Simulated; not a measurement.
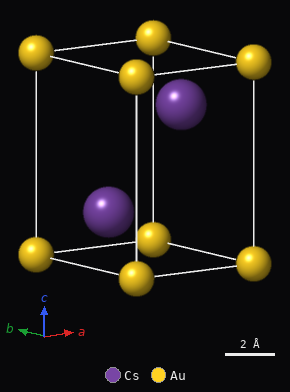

Starting structure of a crystal of Cs2Au (a generated structure, set up in P-3m1). A spheres-only model of the cell of the calculation, seen from a free direction.

All numbers below come from an electronic-structure code, DFT PBE, scalar-relativistic, plane waves, PAW.

Input file:
```yaml
crystal:
  lattice:
    - [5.2622019932, 0.0, 0.0]
    - [-2.6311009966, 4.5572006059, 0.0]
    - [0.0, 0.0, 8.8109847]
  atoms:
    - { symbol: Cs, position: [0.3333333333, 0.6666666667, 0.226065] }
    - { symbol: Cs, position: [0.6666666667, 0.3333333333, 0.773935] }
    - { symbol: Au, position: [0.0, 0.0, 0.0] }
basis:
  ecutwfc: 420
kpoints:
  mp_grid: { grid: [12, 12, 6] }
hamiltonian:
  xc: pbe
scf:
  occupations: { method: fermi_dirac, width: 0.15 }
output:
  forces: true
  stress: true
  eigenvalues: true
relax:
  adjacent_minimum: "off"
  f_tol: 0.001
  max_steps: 60
  cell: { stress_tol: 0.01 }
```

Command:
```bash
dft run input.yaml --threads 1 --pin off --max-ram 3072MiB --backend cpu --events-out ev --progress --plain --runs-dir out
```

Q: Where does the relaxation end?

A: After 4 accepted moves (5 points after the start) the energy has fallen by 0.2 meV per atom. The largest force component goes from 0.015 to under 0.0001 eV/Å. Pressure: 0.02 GPa at the start and 0.00 GPa at the end. The SCF was repeated once at an unchanged geometry on a basis and grid sized afresh for the cell, which shifted the energy by less than 0.05 meV per atom at most. The largest moves relative to the cell, 0.026 Å, are those of Cs1 and Cs2. Cs2 goes along +c. Au stays in place. Cell: a = b 5.262 → 5.287 Å (+0.5 %), c 8.811 → 8.844 Å (+0.4 %). Volume +1.3 %. The space group stays P-3m1 (No. 164).

Final geometry:

```
CELL_PARAMETERS angstrom
5.28677 0.00000 0.00000
-2.64338 4.57848 0.00000
0.00000 0.00000 8.84400
ATOMIC_POSITIONS crystal
Cs 0.33333 0.66667 0.22317
Cs 0.66667 0.33333 0.77683
Au 0.00000 0.00000 0.00000
```

Run time: the PBE cell relaxation behind this (3 atoms in its input) took 3.4 min on one thread of Intel Xeon Platinum 8259CL (Skylake/Cascade Lake), with a peak memory of 0.77 GiB. The host was shared, so the time is rough. The program was a development build.
